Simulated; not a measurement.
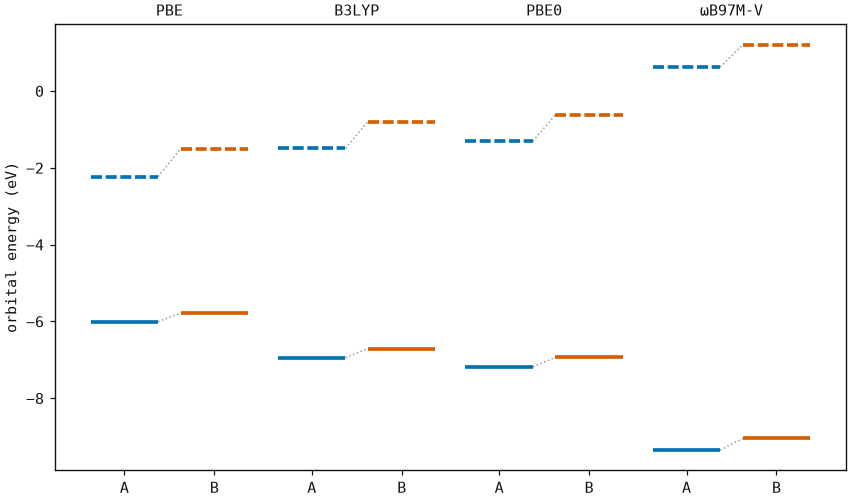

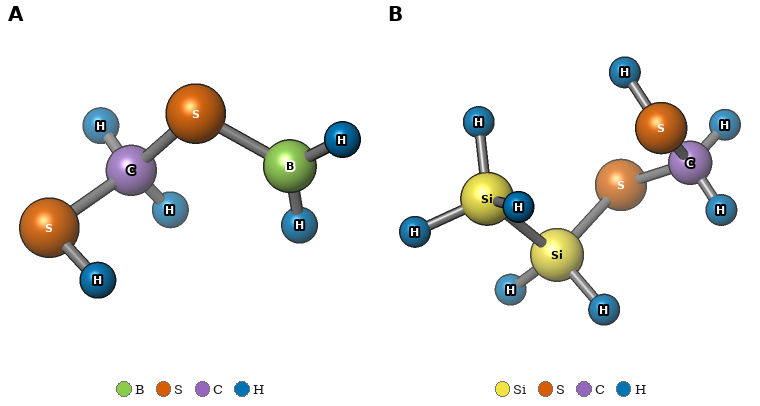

One change: A, CH₅BS₂ (SMILES BSCS), becomes B, CH₈S₂Si₂ (SMILES [SiH3][SiH2]SCS). BH₂ on S is replaced by Si₂H₅. HOMO (solid) and LUMO (dashed) computed in def2-TZVPP at PBE0-D4/def2-TZVP geometries, both minima by their frequencies, gas phase. Empty levels above zero depend strongly on the basis.

**What does the change do to HOMO and LUMO?**

PBE: the HOMO rises by 0.22 eV, the LUMO rises by 0.73 eV, and the separation goes from 3.78 to 4.28 eV. B3LYP: the HOMO rises by 0.23 eV, the LUMO rises by 0.70 eV, and the separation goes from 5.45 to 5.91 eV. PBE0: the HOMO rises by 0.25 eV, the LUMO rises by 0.69 eV, and the separation goes from 5.88 to 6.32 eV. ωB97M-V: the HOMO rises by 0.31 eV, the LUMO rises by 0.58 eV, and the separation goes from 9.98 to 10.25 eV.

**Do the functionals agree on the effect?**

They agree on the direction for both levels; the HOMO shift lies between 0.22 and 0.31 eV and the LUMO shift between 0.58 and 0.73 eV, while the separations themselves differ by up to 6.2 eV between functionals.

Note: one conformer of each flexible molecule.
